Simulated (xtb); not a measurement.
# GFN2-xTB run of [AgF4]2− ([AgF4]2-)

Aim: the vertical doublet–quartet gap of [AgF4]2− ([AgF4]2-) at GFN2-xTB, from 2 runs. 

The results are computed with xtb 6.7.1.

1 further run of the same task is left out (set aside as unsound or not needed).

**1. Starting point**

[AgF4]2−: 5 atoms, total charge -2, spin state doublet. As SMILES, `[F][Ag-2]([F])([F])[F]`. Geometry: a GFN2-xTB relaxation, a rough one for these elements and not checked as a minimum.

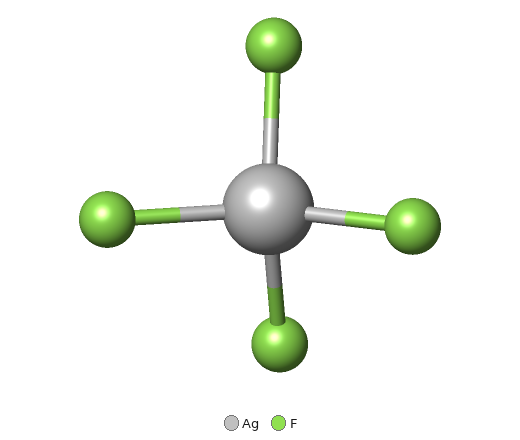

The structure, seen from a chosen angle (silver light grey, fluorine green).

**2. Energy and forces at GFN2-xTB**

coord reads:

```
$coord angs
     0.0004100     0.0007100     0.0072100  Ag
     2.0088700    -0.0313200     0.6977600  F
     0.0253100     2.0104900    -0.6929700  F
    -2.0070000     0.0217600     0.6999200  F
    -0.0275900    -2.0016300    -0.7119300  F
$end
```

The run is started by

```
$ xtb coord --chrg -2 --uhf 1 --json --grad -P 1 > coord.out 2> xtb.err
```

Standard output:

```text
* xtb version 6.7.1
[...]
          :  # basis functions                  26          :
[...]
          :  # electrons                        41          :
[...]
          :  Hamiltonian                  GFN2-xTB          :
[...]
          :  net charge                         -2          :
          :  unpaired electrons                  1          :
[...]
   *** convergence criteria satisfied after 10 iterations ***
[...]
         ::                     SUMMARY                     ::
         :::::::::::::::::::::::::::::::::::::::::::::::::::::
         :: total energy             -23.274132647330 Eh    ::
         :: gradient norm              0.012027101753 Eh/a0 ::
         :: HOMO-LUMO gap              8.448426457675 eV    ::
         ::.................................................::
         :: SCC energy               -23.275628805610 Eh    ::
         :: -> isotropic ES            0.580948194422 Eh    ::
         :: -> anisotropic ES         -0.005074390898 Eh    ::
         :: -> anisotropic XC         -0.003360060814 Eh    ::
         :: -> dispersion             -0.002780451977 Eh    ::
         :: repulsion energy           0.001496158280 Eh    ::
         :: add. restraining           0.000000000000 Eh    ::
         :: total charge              -2.000000000000 e     ::
         :::::::::::::::::::::::::::::::::::::::::::::::::::::
[...]
        21        1.0000           -0.0005775              -0.0157 (HOMO)
        22                          0.3098965               8.4327 (LUMO)
[...]
     #   Z          covCN         q      C6AA      α(0)
     1  47 Ag       2.488     0.438   243.420    32.265
     2   9 F        0.623    -0.609    16.506     4.793
     3   9 F        0.620    -0.610    16.517     4.795
     4   9 F        0.623    -0.609    16.501     4.793
     5   9 F        0.621    -0.610    16.509     4.794
[...]
     #   Z sym  total        # sym  WBO       # sym  WBO       # sym  WBO
 ---------------------------------------------------------------------------
     1  47 Ag   2.471 --     4 F    0.618     2 F    0.618     5 F    0.618
                             3 F    0.617
     2   9 F    0.686 --     1 Ag   0.618
     3   9 F    0.685 --     1 Ag   0.617
     4   9 F    0.687 --     1 Ag   0.618
     5   9 F    0.686 --     1 Ag   0.618
 ---------------------------------------------------------------------------
[...]
molecular dipole:
                 x           y           z       tot (Debye)
 q only:       -0.000      -0.000       0.016
   full:        0.000       0.001       0.024       0.062
molecular quadrupole (traceless):
[...]
          | TOTAL ENERGY              -23.274132647330 Eh   |
          | GRADIENT NORM               0.012027101753 Eh/α |
          | HOMO-LUMO GAP               8.448426457675 eV   |
           -------------------------------------------------
[...]
```

Standard error:

```text
normal termination of xtb
```

Wall time 0.034 s (1 thread of AMD EPYC 9R14 (Zen 4), shared host).

**3. The quartet at the same level**

start.xyz reads:

```xyz
5
[AgF4]2-
Ag     0.00041000     0.00071000     0.00721000
F      2.00887000    -0.03132000     0.69776000
F      0.02531000     2.01049000    -0.69297000
F     -2.00700000     0.02176000     0.69992000
F     -0.02759000    -2.00163000    -0.71193000
```

The run is started by

```
$ xtb start.xyz --grad --gfn 2 -c -2 --uhf 3 > xtb.out
```

Standard output, shortened:

```text
* xtb version 6.7.1
[...]
          :  # basis functions                  26          :
[...]
          :  # electrons                        41          :
[...]
          :  Hamiltonian                  GFN2-xTB          :
[...]
          :  net charge                         -2          :
          :  unpaired electrons                  3          :
[...]
   *** convergence criteria satisfied after 23 iterations ***
[...]
         ::                     SUMMARY                     ::
         :::::::::::::::::::::::::::::::::::::::::::::::::::::
         :: total energy             -22.984737814966 Eh    ::
         :: gradient norm              0.092661804086 Eh/a0 ::
         :: HOMO-LUMO gap              2.649456639955 eV    ::
         ::.................................................::
         :: SCC energy               -22.986233973246 Eh    ::
         :: -> isotropic ES            0.507968598573 Eh    ::
         :: -> anisotropic ES         -0.021142944203 Eh    ::
         :: -> anisotropic XC         -0.033124867196 Eh    ::
         :: -> dispersion             -0.002680428814 Eh    ::
         :: repulsion energy           0.001496158280 Eh    ::
         :: add. restraining           0.000000000000 Eh    ::
         :: total charge              -2.000000000000 e     ::
         :::::::::::::::::::::::::::::::::::::::::::::::::::::
[...]
        22        1.0000            0.1870782               5.0907 (HOMO)
        23                          0.2844440               7.7401 (LUMO)
[...]
molecular dipole:
                 x           y           z       tot (Debye)
 q only:       -0.000      -0.001       0.106
   full:       -0.000       0.006      -1.378       3.503
molecular quadrupole (traceless):
[...]
          | TOTAL ENERGY              -22.984737814966 Eh   |
          | GRADIENT NORM               0.092661804086 Eh/α |
          | HOMO-LUMO GAP               2.649456639955 eV   |
           -------------------------------------------------
[...]
```

Standard error:

```text
normal termination of xtb
```

It took 0.043 s on 1 thread of AMD EPYC 9R14 (Zen 4), shared host.

**4. Summary of results**

Level: GFN2-xTB.

| quantity | value |
| --- | --- |
| doublet: total energy | -23.27413 Eh |
| doublet: HOMO energy (partly filled) | -0.02 eV |
| doublet: LUMO energy | 8.43 eV |
| doublet: dispersion energy | -7.30 kJ/mol |
| doublet: largest force on an atom | 0.311 eV/Å |
| doublet: mean polarisability (D4 model) | 51.4 bohr³ |
| quartet: total energy | -22.98474 Eh |
| quartet: HOMO energy (partly filled) | 5.09 eV |
| quartet: LUMO energy | 7.74 eV |
| quartet: dispersion energy | -7.04 kJ/mol |
| quartet: largest force on an atom | 2.961 eV/Å |
| quartet: mean polarisability (D4 model) | 51.6 bohr³ |
| vertical energy of the quartet above the doublet | 7.875 eV |

In words: The method runs without spin polarisation, so open shells lack the exchange term that lowers high spin: such gaps come out too high and can have the wrong sign. The largest force (doublet) is 0.31 eV/Å: the shape isn't a stationary point for this species at this level. At this shape the quartet lies 7.87 eV (182 kcal/mol) above the doublet. For an anion a state so high probably lies above electron detachment. Mulliken charges (quartet) run from -0.54 on F3 to +0.08 on Ag1. The HOMO (quartet) lies at positive energy, 5.09 eV: the electron is unbound at this level or held by a compact basis; values depend on the basis.
